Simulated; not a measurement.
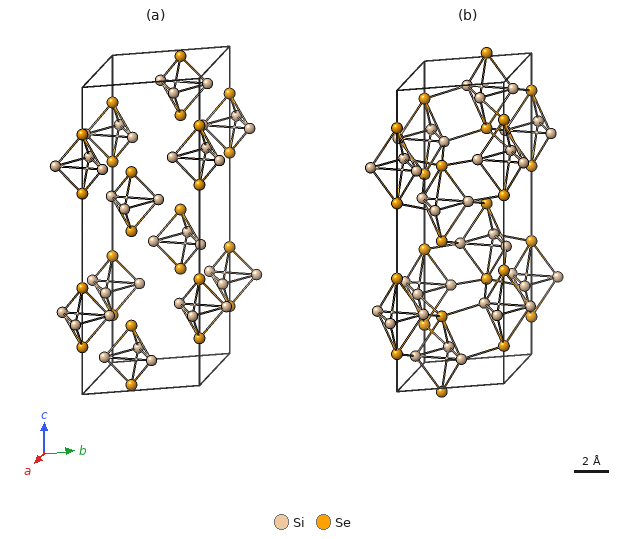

The structure of solid Si$_{3}$Se$_{2}$ (built on the corundum_167 type) before (left) and after (right) a relaxation, at one scale.

Style: ball-and-stick. Shown: the conventional cell (3 times the calculation's cell), slightly off an axis. Lengths and directions refer to the drawn axes.

Computed with DFT PBE, scalar-relativistic, plane waves, PAW; settings changed.

The input:
```yaml
crystal:
  lattice:
    - [3.6157107846, 2.0875315948, 6.3263541476]
    - [-3.6157107846, 2.0875315948, 6.3263541476]
    - [0.0, -4.1750631897, 6.3263541476]
  atoms:
    - { symbol: Si, position: [0.4802419773, 0.0197580227, 0.25] }
    - { symbol: Si, position: [0.25, 0.4802419773, 0.0197580227] }
    - { symbol: Si, position: [0.0197580227, 0.25, 0.4802419773] }
    - { symbol: Si, position: [0.5197580227, 0.9802419773, 0.75] }
    - { symbol: Si, position: [0.75, 0.5197580227, 0.9802419773] }
    - { symbol: Si, position: [0.9802419773, 0.75, 0.5197580227] }
    - { symbol: Se, position: [0.3462775758, 0.3462775758, 0.3462775758] }
    - { symbol: Se, position: [0.1537224242, 0.1537224242, 0.1537224242] }
    - { symbol: Se, position: [0.6537224242, 0.6537224242, 0.6537224242] }
    - { symbol: Se, position: [0.8462775758, 0.8462775758, 0.8462775758] }
basis:
  ecutwfc: 420
kpoints:
  mp_grid: { grid: [6, 6, 6] }
hamiltonian:
  xc: pbe
scf:
  occupations: { method: methfessel_paxton, width: 5.0 }
  max_iter: 75
output:
  forces: true
  eigenvalues: true
  stress: true
relax:
  adjacent_minimum: "off"
  f_tol: 0.01
  max_steps: 80
  cell: { stress_tol: 0.05 }
```

Launched with:
```bash
dft run input.yaml --threads 1 --pin off --max-ram 2560MiB --backend cpu --events-out ev --progress --plain --runs-dir out
```

> Describe what moved and what it gained.

The run was cut off at its time limit before the relaxation converged, so the last structure is only a point on the way. The input was poor on purpose: a smearing of electronvolts. The largest moves relative to the cell, 0.54 Å, are those of Se7, Se8, Se9 and Se10. Se10 goes along +c. By element the largest moves are Se 0.54 Å, Si 0.10 Å. The volume changes by −18.2 %, with a = b 7.231 → 6.604 Å (−8.7 %), c 18.979 → 18.616 Å (−1.9 %). Near-neighbour distances that change, for instance: Si1–Se10 3.154 → 2.654 Å, Si1–Se7 2.472 → 2.842 Å, Si1–Si2 2.884 → 2.814 Å. Bond angles that change, for instance: Se9–Si4–Se10 95.3° → 110.3°, Si4–Se9–Si5 71.4° → 59.3°. The space group stays R-3c (No. 167). Over 3 geometry steps the energy falls by 198 meV per atom. The largest force component goes from 1.1 to 0.48 eV/Å. The pressure goes from 1.20 to −0.88 GPa. The run took 5.5 min on 1 thread of Intel(R) Xeon(R) Platinum 8488C (Sapphire Rapids) (shared host), peak memory 1.3 GiB.
